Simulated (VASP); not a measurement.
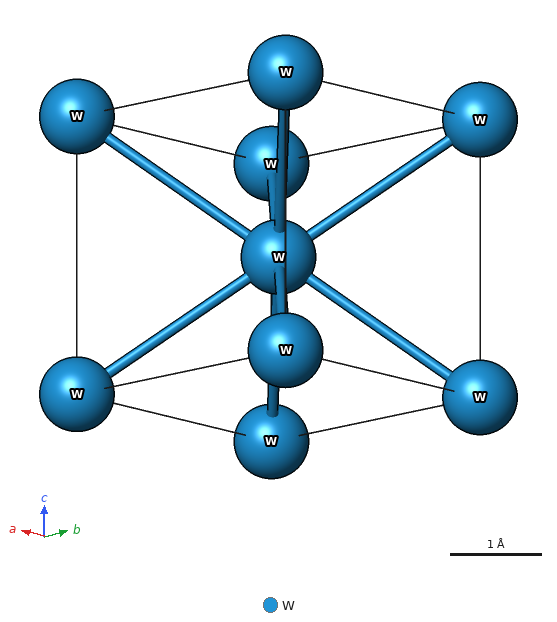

Figure 1. The starting structure (ball-and-stick view of the cell 2 times as large as that of the calculation, set on its symmetry axes, seen at an oblique angle). Near neighbours in the crystal (not all of them lie inside the picture): W has 8 W at 2.73 Å.

# Run report: W, geometry relaxation (part 1 of 2)

System: W (Im-3m, 1 atom in the cell).
Method: Kohn-Sham DFT of a periodic cell, r2SCAN with rVV10, VASP PAW PBE potentials, recommended, no spin polarisation (VASP 6.6.1).

The structure was built on a prototype by a generator; it need not be a known phase. It belongs to a series of runs on one base structure; here: ladder = r2scan-rvv10.

**INCAR**
```
ALGO = Normal
BPARAM = 11.95
CPARAM = 0.0093
EDIFF = 1E-7
EDIFFG = -0.005
ENCUT = 600
IBRION = 2
ISIF = 3
ISMEAR = 1
IVDW_NL = 2
LASPH = True
LCHARG = False
LMIXTAU = True
LREAL = False
LUSE_VDW = True
LWAVE = False
METAGGA = R2SCAN
NELM = 120
NSW = 60
PREC = Accurate
SIGMA = 0.1
```

**KPOINTS**
```
k-points
0
Gamma
  18 18 18
```

**POSCAR**
```
W
1.0
   -1.5750000000      1.5750000000      1.5750000000
    1.5750000000     -1.5750000000      1.5750000000
    1.5750000000      1.5750000000     -1.5750000000
W
1
Direct
    0.0000000000      0.0000000000      0.0000000000
```

Hardware: 1 thread of Intel Xeon @ 2.50GHz (Skylake/Cascade Lake), 64 GiB of memory available, shared host.

Launched with:
```bash
cat potpaw_PBE.64/W_sv/POTCAR > POTCAR
mpirun -np 1 vasp_std > vasp.out
```

**OSZICAR**
```
N       E                     dE             d eps       ncg     rms          rms(c)
DAV:   1     0.450486022417E+02    0.45049E+02   -0.87535E+03  4298   0.163E+03
DAV:   2    -0.535696272049E+02   -0.98618E+02   -0.95344E+02  4640   0.369E+02
DAV:   3    -0.554016684818E+02   -0.18320E+01   -0.18089E+01  4867   0.485E+01
DAV:   4    -0.554113371433E+02   -0.96687E-02   -0.96674E-02  4668   0.390E+00
DAV:   5    -0.554114183596E+02   -0.81216E-04   -0.81216E-04  4841   0.361E-01    0.235E+01
DAV:   6    -0.505435477510E+02    0.48679E+01   -0.23060E+00  4476   0.223E+01    0.497E+00
DAV:   7    -0.512851843183E+02   -0.74164E+00   -0.18543E-01  4305   0.593E+00    0.304E+00
DAV:   8    -0.506505227715E+02    0.63466E+00   -0.46317E-01  4347   0.943E+00    0.316E+00
DAV:   9    -0.510971687146E+02   -0.44665E+00   -0.10826E-01  4518   0.365E+00    0.131E+00
DAV:  10    -0.511281126985E+02   -0.30944E-01   -0.12742E-02  4332   0.150E+00    0.601E-01
DAV:  11    -0.511292311369E+02   -0.11184E-02   -0.22934E-03  4623   0.670E-01    0.101E-01
DAV:  12    -0.511293168592E+02   -0.85722E-04   -0.26839E-04  4389   0.251E-01    0.458E-02
DAV:  13    -0.511293051417E+02    0.11717E-04   -0.63489E-05  4470   0.129E-01    0.344E-02
DAV:  14    -0.511292943900E+02    0.10752E-04   -0.79649E-06  4584   0.409E-02    0.227E-02
DAV:  15    -0.511292890832E+02    0.53068E-05   -0.15928E-05  4539   0.589E-02    0.588E-03
DAV:  16    -0.511292905421E+02   -0.14588E-05   -0.30136E-06  4761   0.228E-02    0.980E-04
DAV:  17    -0.511292897761E+02    0.76594E-06   -0.14295E-07  3517   0.528E-03    0.693E-04
DAV:  18    -0.511292902808E+02   -0.50474E-06   -0.17158E-08  2202   0.187E-03    0.304E-04
DAV:  19    -0.511292900239E+02    0.25690E-06   -0.43502E-09  2169   0.104E-03    0.511E-05
DAV:  20    -0.511292901304E+02   -0.10650E-06   -0.20686E-09  2166   0.664E-04    0.333E-05
DAV:  21    -0.511292900670E+02    0.63485E-07   -0.15854E-10  2160   0.186E-04
   1 F= -.51129290E+02 E0= -.51129091E+02  d E =-.511293E+02
       N       E                     dE             d eps       ncg     rms          rms(c)
DAV:   1    -0.518238717938E+02   -0.69458E+00   -0.18560E+01  4419   0.713E+01    0.953E+00
DAV:   2    -0.511604073860E+02    0.66346E+00   -0.10401E+00  4356   0.133E+01    0.255E+00
DAV:   3    -0.510587927252E+02    0.10161E+00   -0.35312E-01  4431   0.786E+00    0.150E+00
DAV:   4    -0.509928524896E+02    0.65940E-01   -0.10207E-01  4338   0.447E+00    0.110E-01
DAV:   5    -0.510667840464E+02   -0.73932E-01   -0.78790E-02  4296   0.400E+00    0.954E-02
DAV:   6    -0.510783802928E+02   -0.11596E-01   -0.28581E-03  4385   0.733E-01    0.286E-02
DAV:   7    -0.510784366766E+02   -0.56384E-04   -0.15151E-04  4671   0.172E-01    0.825E-02
DAV:   8    -0.510786664267E+02   -0.22975E-03   -0.21428E-04  4302   0.221E-01    0.387E-02
DAV:   9    -0.510787846209E+02   -0.11819E-03   -0.11889E-04  4302   0.150E-01    0.507E-03
DAV:  10    -0.510787823828E+02    0.22380E-05   -0.61646E-07  4746   0.112E-02    0.822E-03
DAV:  11    -0.510787837935E+02   -0.14107E-05   -0.38797E-07  4389   0.923E-03    0.238E-03
DAV:  12    -0.510787826652E+02    0.11283E-05   -0.55657E-08  2184   0.383E-03    0.190E-04
DAV:  13    -0.510787829051E+02   -0.23990E-06   -0.61060E-09  2166   0.118E-03    0.143E-04
DAV:  14    -0.510787828307E+02    0.74395E-07   -0.52893E-10  2157   0.364E-04
   2 F= -.51078783E+02 E0= -.51078518E+02  d E =0.505072E-01
       N       E                     dE             d eps       ncg     rms          rms(c)
DAV:   1    -0.515859277196E+02   -0.50714E+00   -0.10626E+01  4437   0.515E+01    0.876E+00
DAV:   2    -0.511870962599E+02    0.39883E+00   -0.52499E-01  4389   0.104E+01    0.194E+00
DAV:   3    -0.511264216590E+02    0.60675E-01   -0.21328E-01  4470   0.629E+00    0.159E+00
DAV:   4    -0.510732930149E+02    0.53129E-01   -0.46447E-02  4383   0.290E+00    0.368E-01
DAV:   5    -0.511271708304E+02   -0.53878E-01   -0.33732E-02  4308   0.257E+00    0.229E-01
DAV:   6    -0.511335563300E+02   -0.63855E-02   -0.23969E-03  4344   0.697E-01    0.270E-02
DAV:   7    -0.511335794234E+02   -0.23093E-04   -0.46465E-05  4626   0.989E-02    0.425E-03
DAV:   8    -0.511335798245E+02   -0.40114E-06   -0.71959E-06  4356   0.447E-02    0.868E-03
DAV:   9    -0.511335793676E+02    0.45685E-06   -0.37406E-06  4359   0.274E-02    0.246E-03
DAV:  10    -0.511335806380E+02   -0.12703E-05   -0.12419E-07  2882   0.542E-03    0.671E-04
DAV:  11    -0.511335801635E+02    0.47442E-06   -0.75571E-09  2190   0.125E-03    0.370E-04
DAV:  12    -0.511335803250E+02   -0.16150E-06   -0.14057E-09  2169   0.636E-04    0.650E-05
DAV:  13    -0.511335802610E+02    0.64006E-07   -0.26291E-10  2154   0.228E-04
   3 F= -.51133580E+02 E0= -.51133385E+02  d E =-.429019E-02
       N       E                     dE             d eps       ncg     rms          rms(c)
DAV:   1    -0.511336097421E+02   -0.29417E-04   -0.62769E-04  4443   0.407E-01    0.647E-02
DAV:   2    -0.511335862278E+02    0.23514E-04   -0.31497E-05  4383   0.781E-02    0.152E-02
DAV:   3    -0.511335831170E+02    0.31107E-05   -0.12098E-05  4467   0.470E-02    0.109E-02
DAV:   4    -0.511335794701E+02    0.36469E-05   -0.36043E-06  4362   0.261E-02    0.159E-03
DAV:   5    -0.511335842183E+02   -0.47482E-05   -0.19830E-06  4305   0.199E-02    0.834E-04
DAV:   6    -0.511335842353E+02   -0.17024E-07   -0.14056E-08  2247   0.166E-03
   4 F= -.51133584E+02 E0= -.51133389E+02  d E =-.429417E-02
```

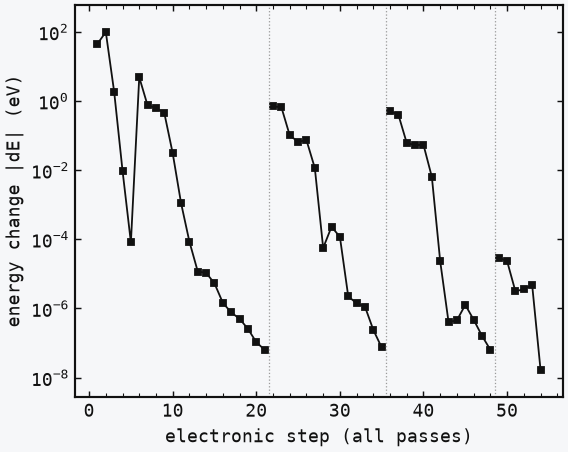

Figure 2. Convergence of the self-consistent field: energy change |dE| against the electronic step. Each stretch between dotted lines is the SCF of one geometry step of a relaxation. The 4 ionic steps take 6 to 21 electronic steps each. The density is held fixed in the first few steps, and dE rises again when its update begins.

**Parts of OUTCAR**
```
BPARAM = 11.95
   EDIFF = 1E-7
   EDIFFG = -0.005
   ENCUT = 600
   IBRION = 2
   ISIF = 3
   ISMEAR = 1
   IVDW_NL = 2
   LASPH = True
   LREAL = False
   METAGGA = R2SCAN
   NELM = 120
   NSW = 60
   PREC = Accurate

 ion  position               nearest neighbor table
   1  0.000  0.000  0.000-

  LATTYP: Found a body centered cubic cell.
 ALAT       =     3.1500000000

  Lattice vectors:

 A1 = (  -1.5750000000,   1.5750000000,   1.5750000000)
 A2 = (   1.5750000000,  -1.5750000000,   1.5750000000)
 A3 = (   1.5750000000,   1.5750000000,  -1.5750000000)

Analysis of symmetry for initial positions (statically):
=====================================================================
 Subroutine PRICEL returns:
 Original cell was already a primitive cell.

 Routine SETGRP: Setting up the symmetry group for a
 body centered cubic supercell.

 Subroutine GETGRP returns: Found 48 space group operations
 (whereof 48 operations were pure point group operations)
 out of a pool of 48 trial point group operations.

The static configuration has the point symmetry O_h .

Analysis of symmetry for dynamics (positions and initial velocities):
=====================================================================
 Subroutine PRICEL returns:
 Original cell was already a primitive cell.

 Routine SETGRP: Setting up the symmetry group for a
 body centered cubic supercell.

 Subroutine GETGRP returns: Found 48 space group operations
 (whereof 48 operations were pure point group operations)
 out of a pool of 48 trial point group operations.

The dynamic configuration has the point symmetry O_h .

 Subroutine INISYM returns: Found 48 space group operations
 (whereof 48 operations are pure point group operations),
 and found     1 'primitive' translations

----------------------------------------------------------------------------------------

                                     Primitive cell

  volume of cell :      15.6279

  direct lattice vectors                    reciprocal lattice vectors
    -1.575000000  1.575000000  1.575000000     0.000000000  0.317460317  0.317460317
     1.575000000 -1.575000000  1.575000000     0.317460317  0.000000000  0.317460317
     1.575000000  1.575000000 -1.575000000     0.317460317  0.317460317  0.000000000

  length of vectors
     2.727980022  2.727980022  2.727980022     0.448956686  0.448956686  0.448956686

  position of ions in fractional coordinates (direct lattice)
     0.000000000  0.000000000  0.000000000

  ion indices of the primitive-cell ions
   primitive index   ion index
                 1           1

----------------------------------------------------------------------------------------

 KPOINTS: k-points

Automatic generation of k-mesh.
 Grid dimensions read from file:
 generate k-points for:   18   18   18

 Generating k-lattice:

  Cartesian coordinates                     Fractional coordinates (reciprocal lattice)
     0.000000000  0.017636684  0.017636684     0.055555556  0.000000000  0.000000000
     0.017636684  0.000000000  0.017636684     0.000000000  0.055555556  0.000000000
     0.017636684  0.017636684  0.000000000     0.000000000  0.000000000  0.055555556

  Length of vectors
     0.024942038  0.024942038  0.024942038

  Shift w.r.t. Gamma in fractional coordinates (k-lattice)
     0.000000000  0.000000000  0.000000000

 Subroutine IBZKPT returns following result:
 ===========================================

 Found    195 irreducible k-points:

 Following reciprocal coordinates:
            Coordinates               Weight
  0.000000  0.000000  0.000000      1.000000
  0.055556  0.000000  0.000000     12.000000
  0.111111  0.000000  0.000000     12.000000
  0.166667  0.000000  0.000000     12.000000
  0.222222  0.000000  0.000000     12.000000
  0.277778  0.000000  0.000000     12.000000
  0.333333  0.000000  0.000000     12.000000
  0.388889  0.000000  0.000000     12.000000
  0.444444  0.000000  0.000000     12.000000
  0.500000  0.000000  0.000000      6.000000
  0.055556  0.055556  0.000000     24.000000
  0.111111  0.055556  0.000000     48.000000
  0.166667  0.055556  0.000000     48.000000
  0.222222  0.055556 -0.000000     48.000000
  0.277778  0.055556  0.000000     48.000000
  0.333333  0.055556  0.000000     48.000000
  0.388889  0.055556  0.000000     48.000000
  0.444444  0.055556 -0.000000     48.000000
  0.111111  0.111111  0.000000     24.000000
  0.166667  0.111111 -0.000000     48.000000
  0.222222  0.111111 -0.000000     48.000000
  0.277778  0.111111  0.000000     48.000000
  0.333333  0.111111  0.000000     48.000000
  0.388889  0.111111 -0.000000     48.000000
 [... further k-points ...]
   k-points           NKPTS =    195   k-points in BZ     NKDIM =    195   number of bands    NBANDS=     11
   number of dos      NEDOS =    301   number of ions     NIONS =      1
   total plane-waves  NPLWV =  13824
   dimension x,y,z NGX =    24 NGY =   24 NGZ =   24
   dimension x,y,z NGXF=    48 NGYF=   48 NGZF=   48
   ions per type =               1
   NGX,Y,Z   is equivalent  to a cutoff of  14.63, 14.63, 14.63 a.u.
   NGXF,Y,Z  is equivalent  to a cutoff of  29.25, 29.25, 29.25 a.u.
 SYSTEM =  unknown system
   PREC   = accura    normal or accurate (medium, high low for compatibility)
   ISTART =      0    job   : 0-new  1-cont  2-samecut
   ICHARG =      2    charge: 1-file 2-atom 10-const
   ISPIN  =      1    spin polarized calculation?
   LNONCOLLINEAR =      F non collinear calculations
   LSORBIT =      F    spin-orbit coupling
   LASPH  =      T    aspherical Exc in radial PAW
   ENCUT  =  600.0 eV  44.10 Ry    6.64 a.u.   5.45  5.45  5.45*2*pi/ulx,y,z
   NELM   =    120;   NELMIN=  2; NELMDL= -5     # of ELM steps
   EDIFF  = 0.1E-06   stopping-criterion for ELM
   LREAL  =      F    real-space projection
   EDIFFG = -.5E-02   stopping-criterion for IOM
   NSW    =     60    number of steps for IOM
   IBRION =      2    ionic relax: 0-MD 1-quasi-New 2-CG
   NFREE  =      1    steps in history (QN), initial steepest desc. (CG)
   ISIF   =      3    stress and relaxation
   ISYM   =      2    0-nonsym 1-usesym 2-fastsym
   POTIM  = 0.5000    time-step for ionic-motion
   TEBEG  =    0.0;   TEEND  =   0.0 temperature during run
   PSTRESS=    0.0 pullay stress
   NELECT =      14.0000    total number of electrons
   NUPDOWN=      -1.0000    fix difference up-down
   EMIN   =  10.00;   EMAX   =-10.00  energy-range for DOS
   EFERMI =   0.00;   METHOD = LEGACY
   ISMEAR =     1;   SIGMA  =   0.10  broadening in eV -4-tet -1-fermi 0-gaus
   EFERMI_NEDOS =   21; number of points for ismear=-14 and -15
   IALGO  =     38    algorithm
   IMIX   =      4    mixing-type and parameters
     AMIX     =   0.40;   BMIX     =  1.00
     AMIX_MAG =   1.60;   BMIX_MAG =  1.00
  volume/ion in A,a.u.               =      15.63       105.46
  Fermi-wavevector in a.u.,A,eV,Ry     =   1.578157  2.982285 33.886404  2.490580
  Thomas-Fermi vector in A             =   2.678731
   LORBIT       =      0    0 simple, 1 ext, 2 COOP (PROOUT), +10 PAW based schemes
   METAGGA = R2SCAN    functional components
   LHFCALC =     F    Hartree Fock is set to
   AEXX    =    0.0000 exact exchange contribution
   IVDW_NL    =     2    kernel type
   BPARAM     =11.9500
   IVDW    =     0    specifies the selected vdW correction
   LEPSILON=     F    determine dielectric tensor
   LRPA    =     F    only Hartree local field effects (RPA)
 conjugate gradient relaxation of ions
 non-spin polarized calculation
 Methfessel and Paxton  Order N= 1 SIGMA  =   0.10
```

Timing: the VASP run behind this took 7.4 min of wall time on one MPI rank of Intel Xeon Platinum 8259CL (Skylake/Cascade Lake). The machine was shared with other jobs.
